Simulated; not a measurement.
System: Mg$_{3}$GeN, space group Pm-3m (No. 221), 5 atoms in the cell.

```yaml
crystal:
  lattice:
    - [4.27642, 0.00000, 0.00000]
    - [0.00000, 4.27642, 0.00000]
    - [0.00000, 0.00000, 4.27642]
  atoms:
    - { symbol: Mg, position: [0.50000, 0.00000, 0.00000] }
    - { symbol: Mg, position: [0.00000, 0.50000, 0.00000] }
    - { symbol: Mg, position: [0.00000, 0.00000, 0.50000] }
    - { symbol: Ge, position: [0.50000, 0.50000, 0.50000] }
    - { symbol: N, position: [0.00000, 0.00000, 0.00000] }
```

Computed with an electronic-structure code: DFT PBE, scalar-relativistic, plane waves, PAW, no spin polarisation, 10×10×10 k mesh, 420 eV cutoff.

What will the band structure and density of states look like? The path is Γ–X–M–Γ–R–X|R–M.

A metal: 3 bands cross the Fermi level along this path. Bands cross the Fermi level on every line of the path. At Γ the nearest levels lie 3.48 eV below and 0.67 eV above the Fermi level. The density of states at the Fermi level isn't well fixed here: it changes fast, and within 0.3 eV it runs from 0.87 to 4.4 per eV and cell.

The structure is an invented one, so it need not be a known or stable phase. The electron count is odd and the run has no spin polarisation, so a magnetic state may lie lower.

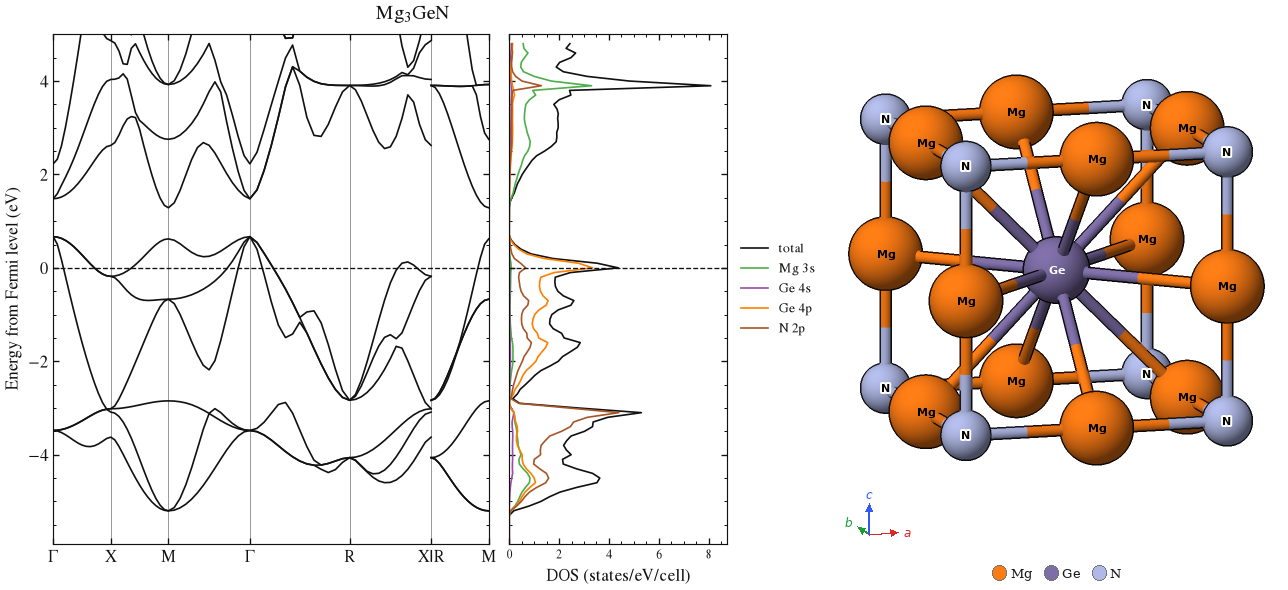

Band structure and density of states, beside the structure. Energies are counted from the Fermi level. The partial curves are projected on Löwdin-orthogonalised atomic shells; they sum to less than the total at higher energies, where shells without a projector contribute.

The PBE single point behind this (5 atoms in its input) took 99 s of wall time on one thread of Intel Xeon Platinum 8259CL (Skylake/Cascade Lake), with a peak memory of 0.51 GiB. Command: `dft run input.yaml --threads 1 --pin off --max-ram 3072MiB --backend cpu --events-out ev --progress --plain --runs-dir out`. The host was shared, so the time is rough. The program was a development build.
